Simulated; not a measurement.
Run report: MoC₃, single-point calculation

The run: single-point calculation of MoC₃ (8 atoms in the cell). Method and program: DFT PBE, scalar-relativistic, plane waves, PAW, no spin polarisation.

The structure was made by swapping elements on the sites of another compound; it need not be a known phase. It belongs to a series of runs on one base structure; here: Na3As type (P6_3/mmc, No. 194). Figures and captions count atoms from 1; the log counts them from 0 in places.

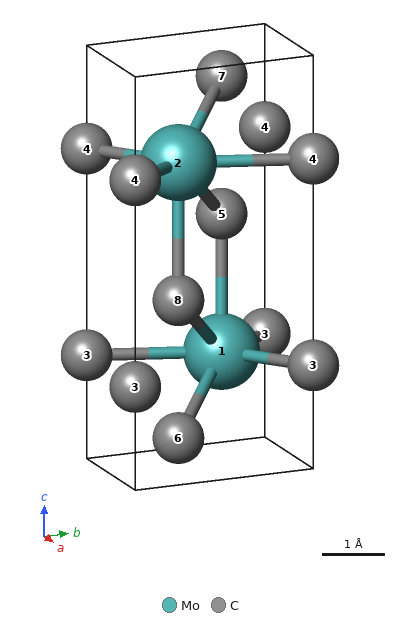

Fig. 1: The structure as given in the input (ball-and-stick view of the cell of the calculation, seen slightly off an axis; atoms are numbered from 1 in the order of the input).

Input file
```yaml
crystal:
  lattice:
    - [3.8544178056, 0.0, 0.0]
    - [-1.9272089028, 3.3380237365, 0.0]
    - [0.0, 0.0, 6.7337630801]
  atoms:
    - { symbol: Mo, position: [0.3333333333, 0.6666666667, 0.25] }
    - { symbol: Mo, position: [0.6666666667, 0.3333333333, 0.75] }
    - { symbol: C, position: [0.0, 0.0, 0.25] }
    - { symbol: C, position: [0.0, 0.0, 0.75] }
    - { symbol: C, position: [0.3333333333, 0.6666666667, 0.5833] }
    - { symbol: C, position: [0.6666666667, 0.3333333333, 0.0833] }
    - { symbol: C, position: [0.3333333333, 0.6666666667, 0.9167] }
    - { symbol: C, position: [0.6666666667, 0.3333333333, 0.4167] }
basis:
  ecutwfc: 420
kpoints:
  mp_grid: { grid: [6, 6, 4] }
hamiltonian:
  xc: pbe
scf:
  occupations: { method: gaussian, width: 0.1 }
  lower_state_search: "off"
output:
  forces: true
  stress: true
  eigenvalues: true
```

Command:
```bash
dft run input.yaml --threads 1 --pin off --max-ram 2560MiB --backend cpu --events-out ev --progress --plain --runs-dir out
```

The program's output
```
Engine: dft, x86_64-unknown-linux-gnu
Pseudopotentials: kind: paw
Pseudopotential: Mo, paw, valence charge 14, recommended cutoff 420 eV (normal), Mo.paw
Pseudopotential: C, paw, valence charge 4, recommended cutoff 420 eV (normal), C.paw
Functional definition: PBE
  parameter kappa = 0.804
  parameter beta = 0.06672455060314922
  exchange = pbe_x(kappa = kappa, mu = beta*pi^2/3)
  correlation = pbe_c(beta = beta)
Crystal: 8 atoms, lattice volume = 86.638 Å³
Basis set: ecut = 420 eV, 1691 PW (Γ), exchange–correlation on 54×54×96 points (8 copies of the dense FFT grid, shifted against one another)
Bands: 34, of which v1, the nominal top of the filled ones, is band 26 counted from 1 (25 counted from 0)
Symmetry: 24 space group operations
Space group: P63/mmc (ITA 194), of the structure as read, at distance tolerance 4.4e-5 Å
k-points: 21 of 144
Non-local potential: Mo, projectors of the file, l = 0: 3, l = 1: 2, l = 2: 2, l = 3: 1
Non-local potential: C, projectors of the file, l = 0: 2, l = 1: 2, l = 2: 1
PAW form: soft (Blöchl's): semilocal exchange-correlation on the pseudo side does not see the compensation charge
PAW one-centre angular grid: Mo, 590 points (default); XC on 64 Gauss nodes
PAW one-centre angular grid: C, 110 points (default); XC on 64 Gauss nodes
Initial density: superposition of atomic densities (neutral atoms: chi_scale 0, normalization atom), corrected by the library's trained network
Initial wavefunctions: pseudopotential atomic-orbital guess
Functional: x = pbe(κ = 0.804, μ = 0.2195149727645171), c = pbe(β = 0.06672455060314922)
SCF iter   1: F=—  HF=-11398.130463 eV  |F-HF|=—  |Δ(HF+E_count)|=         —  Δρ=1.29e-2  dr2=1.48e-1  ethr=1.77e-3  ⟨swp⟩=4.1  Hψ=2701  notcnv=0
preconditioner: auto → Kerker (q_TF=auto, 2.506 Å⁻¹)  [metal: Δε(μ)=0.064 eV  Ē_g=6.950 eV  σ=0.100 eV  W_gap=0.34  n_scr=22 (ndim 8)  ℏωp=23.9 eV  f_vac=0.000  D(μ)=5.01/eV (n_scr^D=36)]
SCF iter   2: F=—  HF=-11398.118060 eV  |F-HF|=—  |Δ(HF+E_count)|=   1.24e-2  Δρ=6.53e-3  dr2=3.37e-2  ethr=2.85e-4  ⟨swp⟩=1.0  Hψ=883  notcnv=0
SCF iter   3: F=—  HF=-11398.113801 eV  |F-HF|=—  |Δ(HF+E_count)|=   4.26e-3  Δρ=1.01e-3  dr2=1.13e-3  ethr=6.48e-5  ⟨swp⟩=2.4  Hψ=934  notcnv=0
SCF iter   4: F=—  HF=-11398.113698 eV  |F-HF|=—  |Δ(HF+E_count)|=   1.04e-4  Δρ=2.93e-4  dr2=1.16e-4  ethr=2.17e-6  ⟨swp⟩=2.3  Hψ=1056  notcnv=0
SCF iter   5: F=—  HF=-11398.113720 eV  |F-HF|=—  |Δ(HF+E_count)|=   2.20e-5  Δρ=8.92e-5  dr2=7.85e-6  ethr=2.24e-7  ⟨swp⟩=2.6  Hψ=1060  notcnv=0
SCF iter   6: F=—  HF=-11398.113737 eV  |F-HF|=—  |Δ(HF+E_count)|=   1.74e-5  Δρ=1.97e-5  dr2=2.86e-7  ethr=1.51e-8  ⟨swp⟩=2.0  Hψ=1022  notcnv=0
SCF iter   7: F=-11398.113737 eV  HF=-11398.113737 eV  |F-HF|=1.70e-9  |Δ(HF+E_count)|=   4.38e-7  Δρ=3.19e-6  dr2=1.13e-8  ethr=1.92e-10  ⟨swp⟩=8.0  Hψ=2864  notcnv=0
SCF 1 converged in 7 iterations: F = -11398.113737 eV  dr2 = 1.13e-8
  greatest PAW one-centre occupation: 0.998 electrons in one spin orbital (limit 2), on the Mo atom at site 1 (counted from 0), in its partial waves of l = 0
SCF converged after 7 iterations
Free energy (F): -11398.113737 eV
Harris-Foulkes:  -11398.113737 eV  (|F-HF|=1.70e-9)
Internal energy: -11398.083322 eV  (E = F + TS)
E sigma→0 (E₀):  -11398.098530 eV
Entropy (-TS):   -0.030415 eV (-3.802 meV/atom)
Fermi energy:    11.516044 eV
--- Per-component energies (eV) ---
  E_band       = -247.298403
  E_kinetic    = 1342.602673
  E_local      = -2605.541875  (includes V_loc(G=0)·N_el)
  E_nonlocal   = 447.961220
  E_hartree    = 836.113012
  E_xc         = -637.125680
  E_vxc        = -791.180220  (∫ρ·V_xc dr)
  E_paw        = -6986.659208  (= ΣΔE_a)
  E_vpaw       = -313.367928  (= ΣTr[D̂ρ^β])
  E_aug_tail   = 0.000137  (compensation charges beyond the density's cutoff)
  E_ewald      = -3795.433601
  E_smearing   = -0.030415  (= −TS)
  E_closure    = 0.000000  (closes the sum)
  Σ components = -11398.113737   (vs F -11398.113737, Δ=0.00e0)
--- Forces (eV/Å), atoms counted from 1 ---
  atom   1  Mo    -0.00000000    -0.00000000    -0.00000000
  atom   2  Mo     0.00000000     0.00000000     0.00000000
  atom   3  C      0.00000000    -0.00000000    -0.00000000
  atom   4  C      0.00000000     0.00000000     0.00000000
  atom   5  C      0.00000000     0.00000000    -0.25506530
  atom   6  C      0.00000000    -0.00000000    -0.25506530
  atom   7  C      0.00000000     0.00000000     0.25506530
  atom   8  C      0.00000000    -0.00000000     0.25506530
  max |Σ_I F_I| component: 9.65e-16 eV/Å
--- Stress (GPa, compression-positive) ---
      -34.966832       0.000000       0.000000
       -0.000000     -34.966832      -0.000000
        0.000000      -0.000000      -9.114922
  P = ⅓ Tr σ = -26.3495 GPa (-263.495 kbar)
--- Band table (eV; the first three rows and the last of 21) ---
  k-point 0: bands = ["-49.6144", "-49.6123", "-23.7024", "-23.6546", "-23.6546", "-23.6520", "-23.6482", "-23.6482", "-2.3097", "-0.5262", "0.9591", "3.5010", "5.4098", "5.5889", "6.5383", "6.5383", "6.5729", "6.5729", "7.6324", "8.4366", "8.4366", "8.9181", "11.2843", "11.2843", "11.6095", "11.6095", "11.7914", "11.8550", "13.1044", "13.1044", "14.3143", "14.3143", "14.5466", "14.9776"]
  k-point 1: bands = ["-49.6141", "-49.6126", "-23.6951", "-23.6594", "-23.6536", "-23.6536", "-23.6491", "-23.6491", "-2.1323", "-0.9602", "1.4148", "3.0878", "5.4325", "5.4728", "6.5136", "6.5136", "6.5292", "6.5292", "8.5100", "8.7350", "8.7350", "9.2346", "10.4489", "10.4489", "11.2664", "11.9049", "12.3592", "12.3592", "13.0605", "13.3911", "13.3911", "14.1933", "14.1933", "14.3840"]
  k-point 2: bands = ["-49.6133", "-49.6133", "-23.6773", "-23.6773", "-23.6514", "-23.6514", "-23.6514", "-23.6514", "-1.6375", "-1.6375", "2.2439", "2.2439", "5.4378", "5.4378", "6.4900", "6.4900", "6.4900", "6.4900", "9.4829", "9.4829", "9.4829", "9.4829", "10.1394", "10.1394", "10.3345", "10.3345", "13.2897", "13.2897", "13.3464", "13.3464", "13.3464", "13.3464", "13.8882", "13.8882"]
  k-point 20: bands = ["-49.6101", "-49.6101", "-23.7015", "-23.7015", "-23.6973", "-23.6973", "-23.6637", "-23.6637", "0.7057", "0.7057", "1.8301", "1.8301", "2.0553", "2.0553", "6.8879", "6.8879", "7.1546", "7.1546", "8.1440", "8.1440", "10.0948", "10.0948", "10.4021", "10.4021", "10.9733", "10.9733", "12.8864", "12.8864", "13.1285", "13.1285", "13.9723", "13.9723", "15.0985", "15.0985"]
```

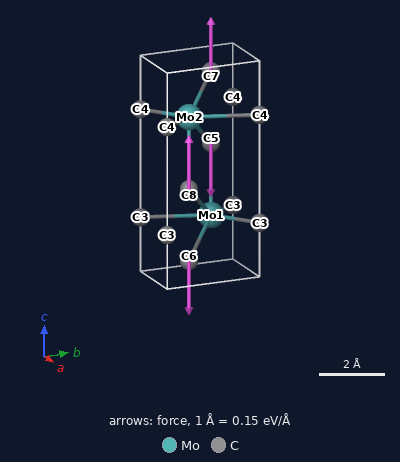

Fig. 2: Forces on the atoms as pink arrows (ball-and-stick view of the cell of the calculation, seen slightly off an axis; atoms are numbered from 1 in the order of the input). The largest act on C5, C6, C7, C8 (0.26 eV/Å). The geometry is not a stationary point of this energy.

Summary

- outcome: converged
- space group (tolerance 0.01 Å): P6₃/mmc (194)
- electrons treated: 52
- free energy: −11398.1137 eV
- Fermi energy: 11.516 eV
- gap on the k-point mesh: none (metallic)
- pressure: −26.35 GPa
- largest force (length of the vector): 0.255 eV/Å
- hardware: 1 thread of Intel Xeon @ 2.90GHz (Ice Lake), 192 GiB of memory available, shared host
- wall time: 2.8 s
- peak memory: 0.41 GiB
